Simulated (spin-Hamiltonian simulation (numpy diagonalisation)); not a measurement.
# Muon spin polarisation beside ¹H nuclei

Without an applied field, a muon's spin precesses in the fields of nearby nuclear moments. The curve is computed for a muon at rest with two ¹H nuclei on opposite sides at 1.67 and 2.64 Å, averaged over a powder.

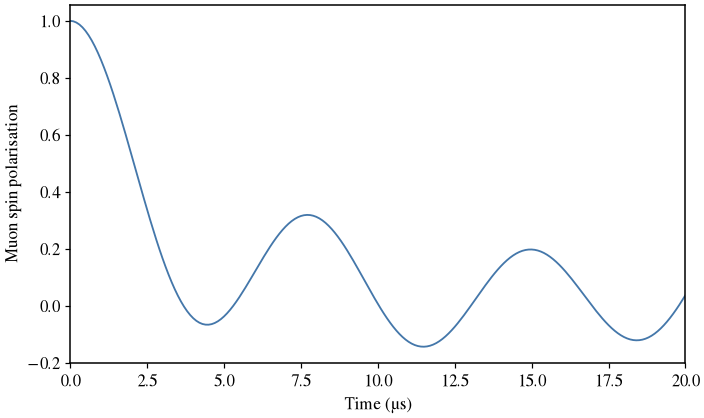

The polarisation first falls to −0.07 at 4.5 µs. The beat pattern contains several frequencies, the strongest near 0.14 and 0.03 MHz. They scale with the dipolar frequency (μ₀/4π) h γ_μ γ_n / r³, 0.083 MHz for the nearest ¹H nucleus, and so with 1/r³: with all distances 1 % longer the oscillation would be about 3 % slower.
